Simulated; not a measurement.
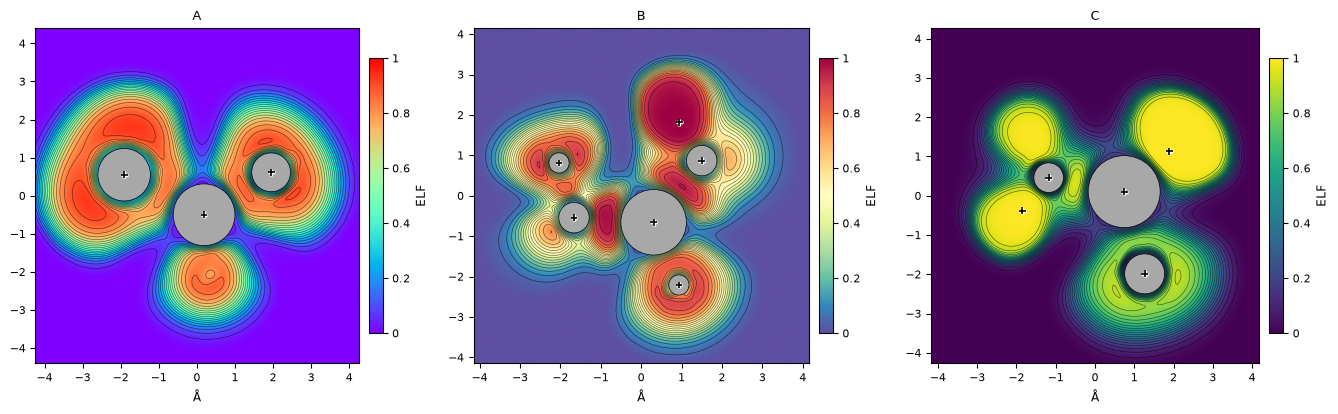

The electron localisation function of 3 systems, each on a plane through atoms (crosses mark nuclei in the plane; grey discs cover the cores).

Level of theory: isolated molecule in a Gaussian basis; Kohn-Sham density functional theory, functional PBE0.

System 1: C₂H₅AlF₂ (SMILES [CH3][Al]([F])[CH2]F), the plane of atoms C2, Al3 and F4. Geometry: r2SCAN-D4/def2-SVP.

```xyz
10

C    -0.3384    0.7920    1.2009
C    -3.4522    0.0522   -0.1233
Al   -1.7008    0.9651   -0.1639
F    -1.4340    1.9395   -1.4977
F    -3.5260   -0.7221    1.0459
H     0.5797    0.3330    0.7947
H    -0.6833    0.1657    2.0392
H    -0.0410    1.7736    1.6077
H    -4.3092    0.7550   -0.1306
H    -3.6159   -0.6142   -0.9936
```

System 2: CH₃Cl₂Ga, the plane of atoms Cl3, Ga4 and H6. Geometry: r2SCAN-D4/def2-SVP.

```xyz
7

C    -0.2902    1.1828    1.0226
Cl   -1.5021    1.1180   -0.3544
Cl   -0.4709   -2.1754    1.8533
Ga    0.4277   -0.6103    0.6724
H    -0.8581    1.3067    1.9534
H     1.4405   -1.0224   -0.4232
H     0.3616    2.0476    0.8431
```

System 3: AlCl₂FSe, the plane of atoms Cl3, Al1 and Se5. Geometry: PBE0-D3(BJ)/def2-SVP.

```xyz
5

Al   -0.0044   -0.4185    0.6941
Cl    1.1062   -0.1266   -1.3930
Cl   -2.0802   -0.3730    0.5167
F     0.6850   -1.6793    1.5199
Se    1.2906    1.4862    0.2424
```

Q: Which map belongs to which system?

A: Panel A is system 3, AlCl₂FSe: the plane holds Al, Cl and Se. Al–Cl (2.08 Å): the ELF peaks at about 0.85 in the valence shell of Cl, 0.8 Å from its nucleus, and is about 0.80 at the midpoint. Panel B is system 1, C₂H₅AlF₂: the plane holds C, Al, F and H. C–F (1.40 Å): the ELF peaks at about 0.80 between the atoms (a shared but strongly polarised pair). Panel C is system 2, CH₃Cl₂Ga: the plane holds C, Cl, Ga and H. C–Ga (1.96 Å): the ELF peaks at about 0.95 in the valence shell of C, 0.7 Å from its nucleus, and is about 0.55 at the midpoint.

Run times: 3 timed runs behind this (inputs of 5 to 10 atoms) needed 9.3 to 22 s of wall time each, on 1 to 2 threads of Intel Xeon at 2.7 GHz. Launch command of the longest: `dft run input.yaml --threads 1 --pin off --max-ram 2610MiB --events-out events.jsonl --progress --plain --runs-dir runs`. The hosts were shared with other jobs. The program was a development build.
